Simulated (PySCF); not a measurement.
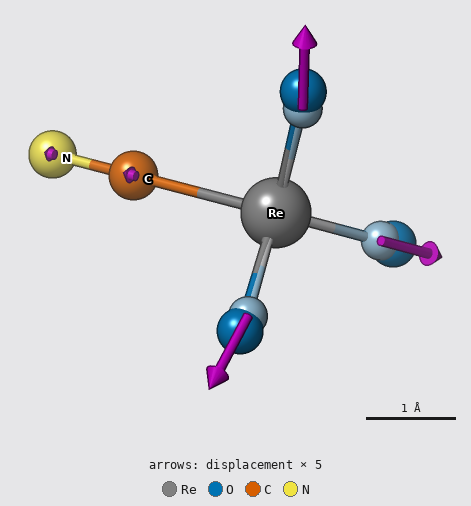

A relaxation of ReCNO$_{3}$. The starting structure is drawn faded, the final one solid; purple arrows show the displacements, magnified 5 times. The two geometries are superimposed by the best rigid fit.

Style: ball-and-stick. Shown from a free direction.

Method: RKS PBE0, Re def2-SVP with ECP60, O def2-SVP, C def2-SVP, N def2-SVP; non-relativistic Hamiltonian with scalar-relativistic core potentials; density fitting in PySCF.

Input file:
```
mol = gto.M(atom='''
Re     0.09974    -0.09974     0.09974
O      0.95424     0.75476     0.95424
O     -0.75476    -0.95424     0.95424
O      0.95424    -0.95424    -0.75476
C     -1.06306     1.06306    -1.06306
N     -1.73856     1.73856    -1.73856''',
    basis={'Re': 'def2-SVP', 'O': 'def2-SVP', 'C': 'def2-SVP', 'N': 'def2-SVP'},
    ecp={'Re': 'def2-SVP'},
    charge=0, spin=0)
mf = dft.RKS(mol, xc='PBE0')
mf.grids.atom_grid = (50, 194)  # f atoms: at least (60, 302), unpruned
mf = mf.density_fit()  # Re def2-universal-JKFIT, O def2-universal-JKFIT, C def2-universal-JKFIT, N def2-universal-JKFIT
mf.conv_tol = 1e-08; mf.max_cycle = 55
mf.kernel(dm0)
# quasi-Newton relaxation in Cartesian coordinates to a largest gradient under 0.00045 Eh/bohr, steps kept in the point group
```

Run as
```bash
OMP_NUM_THREADS=2 python run.py
```

**Describe the change and its energy.**

The largest moves after the best rigid fit, 0.21 Å, are those of O2, O3 and O4. Largest moves by element: O 0.21 Å, C 0.04 Å, N 0.03 Å. Re stays in place. Among the contacts that change: Re1–O2 1.480 → 1.691 Å, Re1–C5 2.014 → 2.049 Å, C5–N6 1.170 → 1.162 Å. After 7 geometry steps the energy has fallen by 6.544 eV. Largest force component: 15 eV/Å at the start, 0.0055 eV/Å at the end.

The PySCF run behind this (6 atoms in its input) took 1.8 min of wall time on 2 threads of AMD EPYC (Zen 3). The host was shared with other jobs, which can slow a run.
